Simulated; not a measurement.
## Molecular dynamics, with input and output: ZrNH4ClOF2 (part 1 of 3)

- system: ZrNH4ClOF2
- method: RKS PBE/def2-SVP

It belongs to a series of runs on one base structure; here: dynamics from the highest image of the converged band.

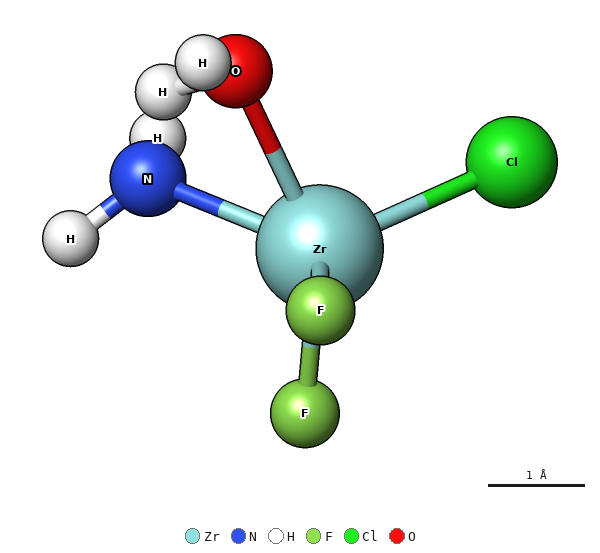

**Figure 1.** The structure as given in the input (ball-and-stick view, seen at an oblique angle). Sticks mark near contacts. Bond lengths as drawn: Cl–Zr 2.37 Å, F–Zr 1.92 Å, H–N 1.03 Å, H–O 0.97 to 1.11 Å, N–Zr 2.19 Å and O–Zr 2.26 Å.

Key numbers

- outcome: finished
- mean temperature over the second half: 154 K
- trajectory: 200 steps, 100 fs
- ensemble: nve
- temperature in the input: 300.0 K
- time step: 0.5 fs
- potential energy (last step): −22822.7373 eV
- mean-field energy (last step): −22822.7373 eV
- largest force (length of the vector) (last step): 1.756 eV/Å
- hardware: 4 threads of Arm Neoverse V1, 24 GiB of memory available, shared host
- wall time: 6.1 min (CPU time 23 min)
- peak memory: 0.19 GiB

Remarks

So short a trajectory is not equilibrated.

Input file
```yaml
crystal:
  periodic: [false, false, false]
  atoms:
    - { symbol: Zr, position_ang: [0.096936, 0.270097, 0.130923] }
    - { symbol: "N", position_ang: [-0.077933, 0.153634, 2.310012] }
    - { symbol: H, position_ang: [-1.006968, 0.2964, 2.732358] }
    - { symbol: H, position_ang: [0.332327, -0.662793, 2.784466] }
    - { symbol: F, position_ang: [1.776073, 0.204512, -0.797824] }
    - { symbol: Cl, position_ang: [-1.697513, 1.4046, -0.921069] }
    - { symbol: F, position_ang: [-0.299669, -1.594847, -0.079477] }
    - { symbol: O, position_ang: [1.039482, 2.00288, 1.229017] }
    - { symbol: H, position_ang: [1.980239, 2.255786, 1.209725] }
    - { symbol: H, position_ang: [0.730128, 1.367232, 2.082069] }
basis:
  gaussian: { orbitals: def2-SVP }
hamiltonian:
  xc: pbe
md:
  timestep: 0.5
  n_steps: 200
  ensemble: nve
  temperature: 300.0
  initial_velocities: maxwell_boltzmann
  seed: 5963
```

Command:
```bash
dft run input.yaml --threads 4 --pin off --max-ram 5120MiB --backend cpu --events-out ev --progress --plain --runs-dir out
```

The program's output
```
Engine: dft, aarch64-unknown-linux-gnu
Functional definition: PBE
  parameter kappa = 0.804
  parameter beta = 0.06672455060314922
  exchange = pbe_x(kappa = kappa, mu = beta*pi^2/3)
  correlation = pbe_c(beta = beta)
1316 factors; their error is unknown
mean field evaluation 1: about -22808.5691 eV, gradient 8.9e1 eV
mean field evaluation 2: about -22656.6928 eV, gradient 2.6e2 eV
mean field evaluation 4: about -22821.7895 eV, gradient 2.1e1 eV
mean field evaluation 8: about -22822.8646 eV, gradient 2.2e-1 eV
mean field evaluation 16: about -22822.8102 eV, gradient 8.9e-4 eV
mean field -22822.81020085 eV, -838.7228050248 hartree, gradient 3.9e-5 eV, S^2 0.000000; 0 other end points of the search recorded, 0 dependent functions left out
the calculation of the forces begins
reference -22822.81028671 eV, -838.7228081801 hartree; 33, 33 occupied and 92, 92 virtual orbitals, 1316 factors
md step     0: t =     0.00 fs  T =   300.0 K  F+E_penalty+E_count = -22822.81020085 eV  E_kin = 0.310224 eV  conserved = -22822.49997685 eV  (31 SCF iters)
these checks for a lower state are left out or cut short: starts, cluster_reference, orbital_swaps, neighbouring_geometries, increment
1316 factors; their error is unknown
mean field -22822.80073352 eV, -838.7224571068 hartree, gradient 1.3e-5 eV, S^2 0.000000; 0 other end points of the search recorded, 0 dependent functions left out
the calculation of the forces begins
reference -22822.80081938 eV, -838.7224602623 hartree; 33, 33 occupied and 92, 92 virtual orbitals, 1316 factors
md step     1: t =     0.50 fs  T =   291.1 K  F+E_penalty+E_count = -22822.80073352 eV  E_kin = 0.300982 eV  conserved = -22822.49975182 eV  (32 SCF iters)
[... from here on the SCF iterations and repeated set-up lines of each step are left out, up to the last step ...]
md step     2: t =     1.00 fs  T =   268.0 K  F+E_penalty+E_count = -22822.77618581 eV  E_kin = 0.277112 eV  conserved = -22822.49907418 eV  (32 SCF iters)
md step     3: t =     1.50 fs  T =   240.7 K  F+E_penalty+E_count = -22822.74716723 eV  E_kin = 0.248917 eV  conserved = -22822.49825048 eV  (32 SCF iters)
md step     4: t =     2.00 fs  T =   221.1 K  F+E_penalty+E_count = -22822.72638624 eV  E_kin = 0.228668 eV  conserved = -22822.49771817 eV  (32 SCF iters)
md step     5: t =     2.50 fs  T =   216.9 K  F+E_penalty+E_count = -22822.72202094 eV  E_kin = 0.224254 eV  conserved = -22822.49776677 eV  (32 SCF iters)
md step     6: t =     3.00 fs  T =   227.3 K  F+E_penalty+E_count = -22822.73337478 eV  E_kin = 0.235045 eV  conserved = -22822.49832998 eV  (32 SCF iters)
md step     7: t =     3.50 fs  T =   244.4 K  F+E_penalty+E_count = -22822.75182102 eV  E_kin = 0.252763 eV  conserved = -22822.49905779 eV  (32 SCF iters)
md step     8: t =     4.00 fs  T =   257.7 K  F+E_penalty+E_count = -22822.76601667 eV  E_kin = 0.266431 eV  conserved = -22822.49958541 eV  (32 SCF iters)
md step     9: t =     4.50 fs  T =   259.0 K  F+E_penalty+E_count = -22822.76752131 eV  E_kin = 0.267793 eV  conserved = -22822.49972829 eV  (32 SCF iters)
md step    10: t =     5.00 fs  T =   246.0 K  F+E_penalty+E_count = -22822.75384047 eV  E_kin = 0.254348 eV  conserved = -22822.49949249 eV  (32 SCF iters)
md step    11: t =     5.50 fs  T =   222.0 K  F+E_penalty+E_count = -22822.72852116 eV  E_kin = 0.229527 eV  conserved = -22822.49899371 eV  (32 SCF iters)
md step    12: t =     6.00 fs  T =   194.4 K  F+E_penalty+E_count = -22822.69937515 eV  E_kin = 0.200974 eV  conserved = -22822.49840109 eV  (32 SCF iters)
md step    13: t =     6.50 fs  T =   171.9 K  F+E_penalty+E_count = -22822.67572697 eV  E_kin = 0.177809 eV  conserved = -22822.49791837 eV  (32 SCF iters)
md step    14: t =     7.00 fs  T =   161.9 K  F+E_penalty+E_count = -22822.66511749 eV  E_kin = 0.167370 eV  conserved = -22822.49774751 eV  (32 SCF iters)
md step    15: t =     7.50 fs  T =   166.5 K  F+E_penalty+E_count = -22822.67015449 eV  E_kin = 0.172155 eV  conserved = -22822.49799938 eV  (33 SCF iters)
md step    16: t =     8.00 fs  T =   182.1 K  F+E_penalty+E_count = -22822.68688097 eV  E_kin = 0.188277 eV  conserved = -22822.49860394 eV  (32 SCF iters)
md step    17: t =     8.50 fs  T =   199.8 K  F+E_penalty+E_count = -22822.70594677 eV  E_kin = 0.206639 eV  conserved = -22822.49930817 eV  (32 SCF iters)
md step    18: t =     9.00 fs  T =   209.6 K  F+E_penalty+E_count = -22822.71655505 eV  E_kin = 0.216771 eV  conserved = -22822.49978377 eV  (32 SCF iters)
md step    19: t =     9.50 fs  T =   204.8 K  F+E_penalty+E_count = -22822.71153147 eV  E_kin = 0.211748 eV  conserved = -22822.49978389 eV  (32 SCF iters)
md step    20: t =    10.00 fs  T =   185.5 K  F+E_penalty+E_count = -22822.69107739 eV  E_kin = 0.191796 eV  conserved = -22822.49928151 eV  (32 SCF iters)
md step    21: t =    10.50 fs  T =   159.1 K  F+E_penalty+E_count = -22822.66308368 eV  E_kin = 0.164563 eV  conserved = -22822.49852082 eV  (32 SCF iters)
md step    22: t =    11.00 fs  T =   136.7 K  F+E_penalty+E_count = -22822.63931663 eV  E_kin = 0.141409 eV  conserved = -22822.49790809 eV  (32 SCF iters)
md step    23: t =    11.50 fs  T =   127.1 K  F+E_penalty+E_count = -22822.62923174 eV  E_kin = 0.131471 eV  conserved = -22822.49776116 eV  (32 SCF iters)
md step    24: t =    12.00 fs  T =   132.5 K  F+E_penalty+E_count = -22822.63515582 eV  E_kin = 0.137051 eV  conserved = -22822.49810443 eV  (33 SCF iters)
md step    25: t =    12.50 fs  T =   148.1 K  F+E_penalty+E_count = -22822.65183470 eV  E_kin = 0.153141 eV  conserved = -22822.49869335 eV  (33 SCF iters)
md step    26: t =    13.00 fs  T =   165.2 K  F+E_penalty+E_count = -22822.67005397 eV  E_kin = 0.170837 eV  conserved = -22822.49921680 eV  (33 SCF iters)
md step    27: t =    13.50 fs  T =   175.9 K  F+E_penalty+E_count = -22822.68141161 eV  E_kin = 0.181934 eV  conserved = -22822.49947769 eV  (32 SCF iters)
md step    28: t =    14.00 fs  T =   176.1 K  F+E_penalty+E_count = -22822.68151556 eV  E_kin = 0.182082 eV  conserved = -22822.49943381 eV  (31 SCF iters)
md step    29: t =    14.50 fs  T =   166.0 K  F+E_penalty+E_count = -22822.67082272 eV  E_kin = 0.171678 eV  conserved = -22822.49914448 eV  (32 SCF iters)
md step    30: t =    15.00 fs  T =   150.0 K  F+E_penalty+E_count = -22822.65380443 eV  E_kin = 0.155092 eV  conserved = -22822.49871200 eV  (32 SCF iters)
md step    31: t =    15.50 fs  T =   134.4 K  F+E_penalty+E_count = -22822.63729391 eV  E_kin = 0.139029 eV  conserved = -22822.49826527 eV  (33 SCF iters)
md step    32: t =    16.00 fs  T =   126.1 K  F+E_penalty+E_count = -22822.62833660 eV  E_kin = 0.130374 eV  conserved = -22822.49796284 eV  (33 SCF iters)
md step    33: t =    16.50 fs  T =   129.3 K  F+E_penalty+E_count = -22822.63163738 eV  E_kin = 0.133681 eV  conserved = -22822.49795687 eV  (33 SCF iters)
md step    34: t =    17.00 fs  T =   144.0 K  F+E_penalty+E_count = -22822.64724214 eV  E_kin = 0.148939 eV  conserved = -22822.49830273 eV  (33 SCF iters)
md step    35: t =    17.50 fs  T =   165.3 K  F+E_penalty+E_count = -22822.66980480 eV  E_kin = 0.170926 eV  conserved = -22822.49887880 eV  (32 SCF iters)
md step    36: t =    18.00 fs  T =   184.8 K  F+E_penalty+E_count = -22822.69054341 eV  E_kin = 0.191132 eV  conserved = -22822.49941171 eV  (32 SCF iters)
md step    37: t =    18.50 fs  T =   195.2 K  F+E_penalty+E_count = -22822.70142771 eV  E_kin = 0.201804 eV  conserved = -22822.49962352 eV  (32 SCF iters)
md step    38: t =    19.00 fs  T =   193.4 K  F+E_penalty+E_count = -22822.69937639 eV  E_kin = 0.199970 eV  conserved = -22822.49940625 eV  (31 SCF iters)
md step    39: t =    19.50 fs  T =   182.7 K  F+E_penalty+E_count = -22822.68783448 eV  E_kin = 0.188932 eV  conserved = -22822.49890224 eV  (32 SCF iters)
md step    40: t =    20.00 fs  T =   170.4 K  F+E_penalty+E_count = -22822.67460453 eV  E_kin = 0.176199 eV  conserved = -22822.49840597 eV  (31 SCF iters)
md step    41: t =    20.50 fs  T =   163.7 K  F+E_penalty+E_count = -22822.66739766 eV  E_kin = 0.169236 eV  conserved = -22822.49816177 eV  (32 SCF iters)
md step    42: t =    21.00 fs  T =   166.2 K  F+E_penalty+E_count = -22822.67008060 eV  E_kin = 0.171849 eV  conserved = -22822.49823158 eV  (32 SCF iters)
md step    43: t =    21.50 fs  T =   177.1 K  F+E_penalty+E_count = -22822.68161125 eV  E_kin = 0.183091 eV  conserved = -22822.49851999 eV  (32 SCF iters)
md step    44: t =    22.00 fs  T =   192.0 K  F+E_penalty+E_count = -22822.69742192 eV  E_kin = 0.198550 eV  conserved = -22822.49887204 eV  (32 SCF iters)
md step    45: t =    22.50 fs  T =   205.7 K  F+E_penalty+E_count = -22822.71183101 eV  E_kin = 0.212681 eV  conserved = -22822.49914985 eV  (32 SCF iters)
md step    46: t =    23.00 fs  T =   213.7 K  F+E_penalty+E_count = -22822.72025702 eV  E_kin = 0.220986 eV  conserved = -22822.49927141 eV  (32 SCF iters)
md step    47: t =    23.50 fs  T =   214.1 K  F+E_penalty+E_count = -22822.72058170 eV  E_kin = 0.221364 eV  conserved = -22822.49921727 eV  (32 SCF iters)
md step    48: t =    24.00 fs  T =   207.4 K  F+E_penalty+E_count = -22822.71351872 eV  E_kin = 0.214503 eV  conserved = -22822.49901526 eV  (32 SCF iters)
md step    49: t =    24.50 fs  T =   196.8 K  F+E_penalty+E_count = -22822.70219343 eV  E_kin = 0.203469 eV  conserved = -22822.49872458 eV  (32 SCF iters)
md step    50: t =    25.00 fs  T =   186.4 K  F+E_penalty+E_count = -22822.69116264 eV  E_kin = 0.192727 eV  conserved = -22822.49843579 eV  (31 SCF iters)
md step    51: t =    25.50 fs  T =   180.5 K  F+E_penalty+E_count = -22822.68491705 eV  E_kin = 0.186647 eV  conserved = -22822.49826982 eV  (32 SCF iters)
md step    52: t =    26.00 fs  T =   181.5 K  F+E_penalty+E_count = -22822.68599730 eV  E_kin = 0.187666 eV  conserved = -22822.49833086 eV  (32 SCF iters)
md step    53: t =    26.50 fs  T =   188.4 K  F+E_penalty+E_count = -22822.69347100 eV  E_kin = 0.194850 eV  conserved = -22822.49862097 eV  (31 SCF iters)
md step    54: t =    27.00 fs  T =   197.3 K  F+E_penalty+E_count = -22822.70299400 eV  E_kin = 0.203998 eV  conserved = -22822.49899580 eV  (32 SCF iters)
md step    55: t =    27.50 fs  T =   202.9 K  F+E_penalty+E_count = -22822.70901617 eV  E_kin = 0.209776 eV  conserved = -22822.49924046 eV  (32 SCF iters)
md step    56: t =    28.00 fs  T =   201.9 K  F+E_penalty+E_count = -22822.70795896 eV  E_kin = 0.208729 eV  conserved = -22822.49922988 eV  (32 SCF iters)
md step    57: t =    28.50 fs  T =   194.4 K  F+E_penalty+E_count = -22822.70004445 eV  E_kin = 0.201022 eV  conserved = -22822.49902241 eV  (32 SCF iters)
md step    58: t =    29.00 fs  T =   183.4 K  F+E_penalty+E_count = -22822.68845909 eV  E_kin = 0.189677 eV  conserved = -22822.49878250 eV  (32 SCF iters)
md step    59: t =    29.50 fs  T =   172.5 K  F+E_penalty+E_count = -22822.67695170 eV  E_kin = 0.178330 eV  conserved = -22822.49862217 eV  (32 SCF iters)
md step    60: t =    30.00 fs  T =   164.0 K  F+E_penalty+E_count = -22822.66809661 eV  E_kin = 0.169548 eV  conserved = -22822.49854847 eV  (32 SCF iters)
md step    61: t =    30.50 fs  T =   159.1 K  F+E_penalty+E_count = -22822.66304226 eV  E_kin = 0.164504 eV  conserved = -22822.49853868 eV  (32 SCF iters)
md step    62: t =    31.00 fs  T =   157.8 K  F+E_penalty+E_count = -22822.66179684 eV  E_kin = 0.163201 eV  conserved = -22822.49859573 eV  (32 SCF iters)
md step    63: t =    31.50 fs  T =   159.1 K  F+E_penalty+E_count = -22822.66326874 eV  E_kin = 0.164552 eV  conserved = -22822.49871645 eV  (32 SCF iters)
md step    64: t =    32.00 fs  T =   161.1 K  F+E_penalty+E_count = -22822.66541012 eV  E_kin = 0.166554 eV  conserved = -22822.49885649 eV  (31 SCF iters)
md step    65: t =    32.50 fs  T =   161.5 K  F+E_penalty+E_count = -22822.66590767 eV  E_kin = 0.166953 eV  conserved = -22822.49895452 eV  (32 SCF iters)
md step    66: t =    33.00 fs  T =   158.7 K  F+E_penalty+E_count = -22822.66311277 eV  E_kin = 0.164139 eV  conserved = -22822.49897332 eV  (32 SCF iters)
md step    67: t =    33.50 fs  T =   152.5 K  F+E_penalty+E_count = -22822.65662742 eV  E_kin = 0.157715 eV  conserved = -22822.49891287 eV  (32 SCF iters)
md step    68: t =    34.00 fs  T =   143.6 K  F+E_penalty+E_count = -22822.64733240 eV  E_kin = 0.148534 eV  conserved = -22822.49879874 eV  (31 SCF iters)
md step    69: t =    34.50 fs  T =   133.8 K  F+E_penalty+E_count = -22822.63699395 eV  E_kin = 0.138321 eV  conserved = -22822.49867267 eV  (32 SCF iters)
md step    70: t =    35.00 fs  T =   124.8 K  F+E_penalty+E_count = -22822.62760541 eV  E_kin = 0.129021 eV  conserved = -22822.49858445 eV  (32 SCF iters)
md step    71: t =    35.50 fs  T =   118.0 K  F+E_penalty+E_count = -22822.62062726 eV  E_kin = 0.122060 eV  conserved = -22822.49856747 eV  (32 SCF iters)
md step    72: t =    36.00 fs  T =   114.0 K  F+E_penalty+E_count = -22822.61649698 eV  E_kin = 0.117889 eV  conserved = -22822.49860765 eV  (32 SCF iters)
md step    73: t =    36.50 fs  T =   112.3 K  F+E_penalty+E_count = -22822.61482173 eV  E_kin = 0.116168 eV  conserved = -22822.49865418 eV  (32 SCF iters)
md step    74: t =    37.00 fs  T =   112.5 K  F+E_penalty+E_count = -22822.61505742 eV  E_kin = 0.116371 eV  conserved = -22822.49868619 eV  (32 SCF iters)
md step    75: t =    37.50 fs  T =   114.1 K  F+E_penalty+E_count = -22822.61673464 eV  E_kin = 0.117978 eV  conserved = -22822.49875626 eV  (32 SCF iters)
md step    76: t =    38.00 fs  T =   115.9 K  F+E_penalty+E_count = -22822.61872330 eV  E_kin = 0.119810 eV  conserved = -22822.49891331 eV  (32 SCF iters)
md step    77: t =    38.50 fs  T =   115.6 K  F+E_penalty+E_count = -22822.61863934 eV  E_kin = 0.119552 eV  conserved = -22822.49908748 eV  (32 SCF iters)
md step    78: t =    39.00 fs  T =   111.0 K  F+E_penalty+E_count = -22822.61393171 eV  E_kin = 0.114815 eV  conserved = -22822.49911661 eV  (32 SCF iters)
md step    79: t =    39.50 fs  T =   101.8 K  F+E_penalty+E_count = -22822.60421161 eV  E_kin = 0.105296 eV  conserved = -22822.49891587 eV  (32 SCF iters)
md step    80: t =    40.00 fs  T =    90.8 K  F+E_penalty+E_count = -22822.59245294 eV  E_kin = 0.093870 eV  conserved = -22822.49858311 eV  (32 SCF iters)
md step    81: t =    40.50 fs  T =    82.4 K  F+E_penalty+E_count = -22822.58357444 eV  E_kin = 0.085257 eV  conserved = -22822.49831791 eV  (32 SCF iters)
md step    82: t =    41.00 fs  T =    80.5 K  F+E_penalty+E_count = -22822.58151773 eV  E_kin = 0.083260 eV  conserved = -22822.49825751 eV  (33 SCF iters)
md step    83: t =    41.50 fs  T =    85.8 K  F+E_penalty+E_count = -22822.58716378 eV  E_kin = 0.088764 eV  conserved = -22822.49839941 eV  (33 SCF iters)
md step    84: t =    42.00 fs  T =    96.3 K  F+E_penalty+E_count = -22822.59828138 eV  E_kin = 0.099633 eV  conserved = -22822.49864885 eV  (33 SCF iters)
md step    85: t =    42.50 fs  T =   108.3 K  F+E_penalty+E_count = -22822.61090403 eV  E_kin = 0.111998 eV  conserved = -22822.49890566 eV  (33 SCF iters)
```
